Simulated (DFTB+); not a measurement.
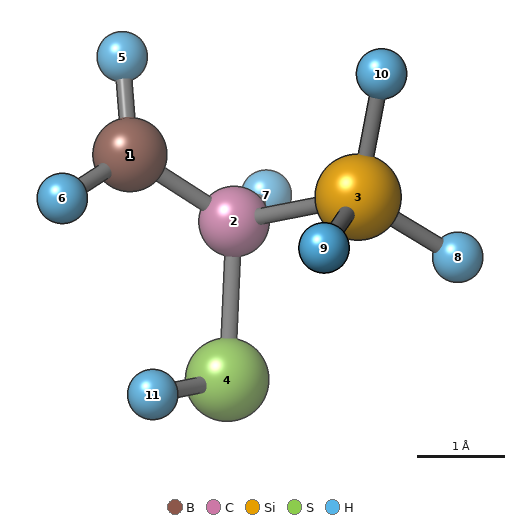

Figure 1. The input geometry (ball-and-stick view, seen at a tilt; atoms are numbered from 1 in the order of the input).

# Run report: CH7BSSi, geometry relaxation

The run: geometry relaxation of CH7BSSi, SMILES BC([SiH3])S. Method and program: GFN1-xTB, R-SCC, dispersion built in (DFTB+ 25.1).

The geometry comes from this level: GFN2-xTB.

Log
```
|  DFTB+ development version (commit: a23bfb2)

Reading input file 'dftb_in.hsd'
Parser version: 14

--------------------------------------------------------------------------------
WARNING!
-> This driver is deprecated and will be removed in future versions.
Please use the GeometryOptimisation driver instead.
Path: dftbplusinput/Driver/gDIIS
Line: 5-10 (File: dftb_in.hsd)

Processed input in HSD format written to 'dftb_pin.hsd'

Starting initialization...
--------------------------------------------------------------------------------
OpenMP threads:              1
Chosen random seed:          538534421
Current stacksize:           unlimited
Mode:                        Modified gDIIS relaxation
WARNING!
-> This geometry optimisation method requires force related energies for accurate minimisation.
Self consistent charges:     Yes
SCC-tolerance:                 0.100000E-04
Max. scc iterations:                    100
Shell resolved Hubbard:      Yes
Spin polarisation:           No
Nr. of up electrons:            12.000000
Nr. of down electrons:          12.000000
Periodic boundaries:         No
Electronic solver:           Relatively robust
Mixer:                       Broyden mixer
Mixing parameter:                  0.200000
Nr. of chrg. vec. in memory:            100
Max. SCC-cycles:                        100
Nr. of moved atoms:                      11
Max. nr. of geometry steps:             100
Force tolerance:               0.100000E-02
tblite library version:      0.3.0
-> parametrization:          GFN1-xTB
-> repulsion:                Yes
-> dispersion:               Yes
-> halogen bonding:          Yes
-> electrostatics:           Yes
   -> isotropic:             Yes
   -> anisotropic:           No
   -> third-order:           Yes
Electronic temperature:              0.950045E-03 H      0.258520E-01 eV
Initial charges:             Set automatically (system chrg:   0.000E+00)
Included shells:             B:  s, p
                             C:  s, p
                            Si:  s, p, d
                             S:  s, p, d
                             H:  s, s2
Extra options:
                             Mulliken analysis
Force type                   original

--------------------------------------------------------------------------------

***  Geometry step: 0

 iSCC Total electronic   Diff electronic      SCC error
    1   -0.12898527E+02    0.00000000E+00    0.10247846E+01
    2   -0.12912991E+02   -0.12898527E+02    0.83608950E+00
    3   -0.12907784E+02   -0.14463972E-01    0.19855846E+00
    4   -0.12919099E+02    0.52068388E-02    0.66286948E-01
    5   -0.12919127E+02   -0.11315295E-01    0.17266497E-01
    6   -0.12919174E+02   -0.28089779E-04    0.19540965E-02
    7   -0.12919176E+02   -0.47170038E-04    0.12305270E-02
    8   -0.12919176E+02   -0.11799826E-05    0.50084801E-03
    9   -0.12919176E+02   -0.18635296E-06    0.88532634E-04
   10   -0.12919176E+02   -0.41807997E-08    0.36834403E-04
   11   -0.12919176E+02   -0.68020434E-09    0.19985444E-04
   12   -0.12919176E+02   -0.37688785E-09    0.34437575E-05

Total Energy:                      -12.8071194271 H         -348.4995 eV
Extrapolated to 0K:                -12.8071194271 H         -348.4995 eV
Total Mermin free energy:          -12.8071194271 H         -348.4995 eV
Force related energy:              -12.8071194271 H         -348.4995 eV

Maximal force component:             0.103905E-01
Averaged force norm:                 0.861954E-02

--------------------------------------------------------------------------------

***  Geometry step: 1

 iSCC Total electronic   Diff electronic      SCC error
    1   -0.12918579E+02    0.00000000E+00    0.47184930E-02
    2   -0.12918584E+02    0.59718617E-03    0.24879699E-02
    3   -0.12918586E+02   -0.55760510E-05    0.88200864E-03
    4   -0.12918586E+02   -0.19773547E-05    0.37167475E-03
    5   -0.12918586E+02   -0.72809428E-07    0.94481928E-04
    6   -0.12918586E+02   -0.54393148E-08    0.40267763E-04
    7   -0.12918586E+02   -0.65535843E-09    0.91601942E-05

Total Energy:                      -12.8061030855 H         -348.4718 eV
Extrapolated to 0K:                -12.8061030855 H         -348.4718 eV
Total Mermin free energy:          -12.8061030855 H         -348.4718 eV
Force related energy:              -12.8061030855 H         -348.4718 eV

Maximal force component:             0.172535E-01
Averaged force norm:                 0.121016E-01

--------------------------------------------------------------------------------

***  Geometry step: 2

 iSCC Total electronic   Diff electronic      SCC error
    1   -0.12919291E+02    0.00000000E+00    0.11662009E-01
    2   -0.12919317E+02   -0.70459831E-03    0.63600548E-02
    3   -0.12919327E+02   -0.25922531E-04    0.19790463E-02
    4   -0.12919327E+02   -0.97417160E-05    0.74975075E-03
    5   -0.12919327E+02   -0.32595321E-06    0.19724676E-03
    6   -0.12919327E+02   -0.28320144E-07    0.11727245E-03
    7   -0.12919327E+02   -0.10676064E-08    0.23463577E-04
    8   -0.12919327E+02   -0.15492425E-08    0.11042215E-04
    9   -0.12919327E+02   -0.37955417E-10    0.16058543E-05

Total Energy:                      -12.8077047698 H         -348.5154 eV
Extrapolated to 0K:                -12.8077047698 H         -348.5154 eV
Total Mermin free energy:          -12.8077047698 H         -348.5154 eV
Force related energy:              -12.8077047698 H         -348.5154 eV

Maximal force component:             0.110033E-01
Averaged force norm:                 0.602262E-02

--------------------------------------------------------------------------------

***  Geometry step: 3

 iSCC Total electronic   Diff electronic      SCC error
    1   -0.12920923E+02    0.00000000E+00    0.71097486E-02
    2   -0.12920935E+02   -0.15959769E-02    0.31954118E-02
    3   -0.12920938E+02   -0.11797124E-04    0.19228612E-02
    4   -0.12920938E+02   -0.31592214E-05    0.44543995E-03
    5   -0.12920938E+02   -0.14216285E-06    0.10243092E-03
    6   -0.12920938E+02   -0.19431148E-07    0.38784324E-04
    7   -0.12920938E+02   -0.13656951E-08    0.26600946E-04
    8   -0.12920938E+02   -0.34376235E-09    0.50863534E-05

Total Energy:                      -12.8086290725 H         -348.5405 eV
Extrapolated to 0K:                -12.8086290725 H         -348.5405 eV
Total Mermin free energy:          -12.8086290725 H         -348.5405 eV
Force related energy:              -12.8086290725 H         -348.5405 eV

Maximal force component:             0.110096E-01
Averaged force norm:                 0.519971E-02

Geometry converged

--------------------------------------------------------------------------------
--------------------------------------------------------------------------------
Pre-SCC initialisation                 +       0.01 ( 13.7%)       0.02 (  9.9%)
SCC                                    +       0.06 ( 55.4%)       0.10 ( 68.4%)
Post-SCC processing                    +       0.03 ( 29.7%)       0.03 ( 21.1%)
--------------------------------------------------------------------------------
Missing                                +       0.00 (  1.3%)       0.00 (  0.7%)
Total                                  =       0.11 (100.0%)       0.15 (100.0%)
--------------------------------------------------------------------------------
```

Trajectory as extended XYZ (Å, eV, eV/Å), 4 frames, from step=0 to step=3
```
11
Properties=species:S:1:pos:R:3 step=0 energy=-348.49947
B    -1.0046    1.1727   -0.0355
C    -0.3502   -0.0760   -0.6325
Si    1.3817   -0.2554    0.2118
S    -1.1059   -1.7234   -0.3179
H    -0.7472    2.2135   -0.5021
H    -1.6942    1.1021    0.9082
H    -0.1734   -0.0551   -1.7058
H     2.0099   -1.4153   -0.4156
H     1.1686   -0.4916    1.6393
H     2.1792    0.9529   -0.0022
H    -1.6639   -1.4245    0.8523
11
Properties=species:S:1:pos:R:3 step=1 energy=-348.47182
B    -1.0066    1.1782   -0.0311
C    -0.3476   -0.0800   -0.6344
Si    1.3866   -0.2499    0.2113
S    -1.1117   -1.7231   -0.3212
H    -0.7480    2.2087   -0.5010
H    -1.6920    1.1019    0.9048
H    -0.1731   -0.0570   -1.7029
H     2.0098   -1.4174   -0.4171
H     1.1673   -0.4919    1.6416
H     2.1793    0.9551   -0.0028
H    -1.6640   -1.4245    0.8529
11
Properties=species:S:1:pos:R:3 step=2 energy=-348.51540
B    -1.0007    1.1642   -0.0411
C    -0.3530   -0.0706   -0.6273
Si    1.3778   -0.2606    0.2125
S    -1.1028   -1.7236   -0.3157
H    -0.7463    2.2187   -0.5037
H    -1.6971    1.1023    0.9124
H    -0.1734   -0.0539   -1.7097
H     2.0097   -1.4131   -0.4143
H     1.1697   -0.4912    1.6371
H     2.1797    0.9524   -0.0019
H    -1.6638   -1.4246    0.8516
11
Properties=species:S:1:pos:R:3 step=3 energy=-348.54055
B    -1.0026    1.1639   -0.0445
C    -0.3553   -0.0693   -0.6341
Si    1.3672   -0.2707    0.2130
S    -1.0874   -1.7237   -0.3075
H    -0.7451    2.2260   -0.5049
H    -1.6993    1.1030    0.9163
H    -0.1746   -0.0491   -1.7105
H     2.0103   -1.4092   -0.4113
H     1.1727   -0.4911    1.6330
H     2.1781    0.9450   -0.0001
H    -1.6640   -1.4246    0.8507
```

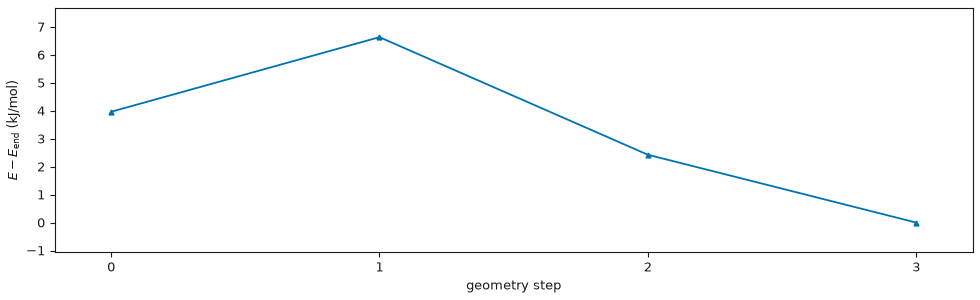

Figure 2. Progress of the relaxation, step by step (steps are counted from 0).

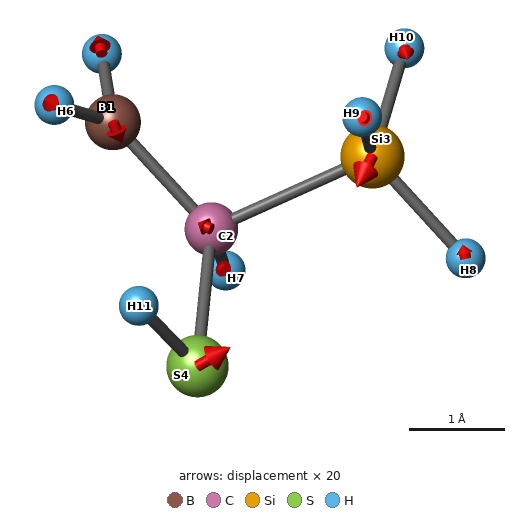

Figure 3. The starting structure with the displacements as red arrows, magnified 20 times (ball-and-stick view, seen at a tilt). The two geometries are laid on each other by the best rigid fit. The energy falls by 3.96 kJ/mol in 3 geometry steps. The largest moves after the best rigid fit, 0.021 Å, are those of Si3 and S4. Largest moves by element: S 0.021 Å, Si 0.021 Å, H 0.013 Å, B 0.013 Å, C 0.009 Å. Distances before and after: B1–C2 1.531 → 1.512 Å, B1–H5 1.169 → 1.186 Å, Si3–H10 1.463 → 1.477 Å, Si3–H8 1.461 → 1.449 Å. (Atoms are counted from 1 in the order of the input.)

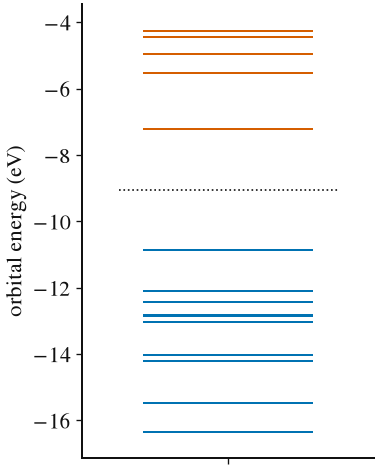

Figure 4. Orbital energies near the frontier; the dotted line parts filled from empty levels, and levels within 0.02 eV of each other stand side by side. Highest filled −10.88 eV, lowest empty −7.23 eV, 3.65 eV apart.

The run was set up as follows.

Input file (dftb_in.hsd)
```
Geometry = xyzFormat {
  <<< "mol.xyz"
}

Driver = gDIIS {
  MovedAtoms = 1:-1
  MaxForceComponent = 0.001
  MaxSteps = 100
  AppendGeometries = Yes
}

Hamiltonian = xTB {
  Method = "GFN1-xTB"
}

Analysis {
  PrintForces = Yes
}

Options {
  WriteResultsTag = Yes
}

InputVersion = 25.1
```

File mol.xyz
```
11

B     -1.004600     1.172740    -0.035480
C     -0.350170    -0.075950    -0.632470
Si     1.381730    -0.255370     0.211820
S     -1.105910    -1.723420    -0.317870
H     -0.747200     2.213500    -0.502150
H     -1.694180     1.102150     0.908200
H     -0.173380    -0.055130    -1.705800
H      2.009850    -1.415260    -0.415640
H      1.168620    -0.491640     1.639310
H      2.179190     0.952900    -0.002170
H     -1.663940    -1.424510     0.852270
```

Launch command:
```bash
dftb+ > run.log
```

Key numbers

- outcome: converged
- Mermin free energy: −12.808629 hartree
- basis functions: 40
- largest force: 0.625 eV/Å
- HOMO: −10.88 eV
- LUMO: −7.23 eV
- dipole moment: 0.31 D
- hardware: 1 thread of Intel Xeon @ 2.50GHz (Skylake/Cascade Lake), 32 GiB of memory available, shared host
- peak memory: 0.072 GiB

Notes

Settings noted for this run: optimiser.

Cost: the DFTB+ run behind this (11 atoms in its input) needed 0.2 s of wall time on one thread of Intel Xeon Platinum 8259CL (Skylake/Cascade Lake). The machine was shared, so the time is rough.
